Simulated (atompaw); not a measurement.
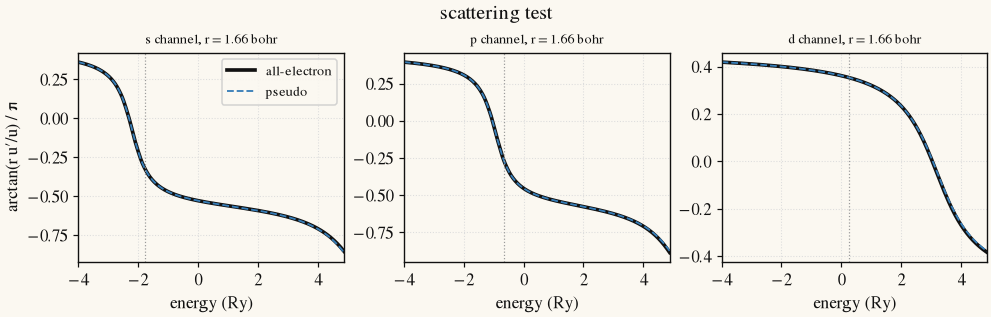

Unwrapped phase arctan(r u′/u) in units of π against energy, all-electron (solid) and pseudo (dashed); the pseudo phase is matched to the all-electron one at the reference energy. Here u = r R(r). The dotted line marks the reference energy of the channel.

Input of atompaw 4.2.0.5:

```
O 8
GGA-PBE scalarrelativistic loggrid 1500 logderivrange -4 5 226
2 2 0 0 0 0
2 1 4
0 0 0
c
v
v
2
1.65 1.45 1.20 1.10
y
-0.4
n
y
0.7
n
y
0.25
n
bloechl sinc
bessel
```

Run as:
```bash
atompaw < O.input > O.log
```

Functional and relativity: PBE, scalar-relativistic.

List the energies at which the logarithmic derivative diverges. (There the phase passes a half-integer multiple of π.)

s: all-electron at -0.6 Ry, pseudo at -0.6 Ry; p: all-electron at 0.5 Ry, pseudo at 0.5 Ry; d: all-electron at no energy in the range, pseudo at no energy in the range.

How far from the reference energy is each channel transferable, at a tolerance of 0.05 rad?

s: over the whole range drawn; p: over the whole range drawn; d: over the whole range drawn.

What does the plot say about ghosts?

The plot shows none: the two phases stay within 0.03 rad of each other in all channels drawn. The separate test gives: no ghost state below the valence levels in the s, p, d, f channels.

Cost: the atompaw run behind this needed 1.4 s on one thread (processor not recorded).
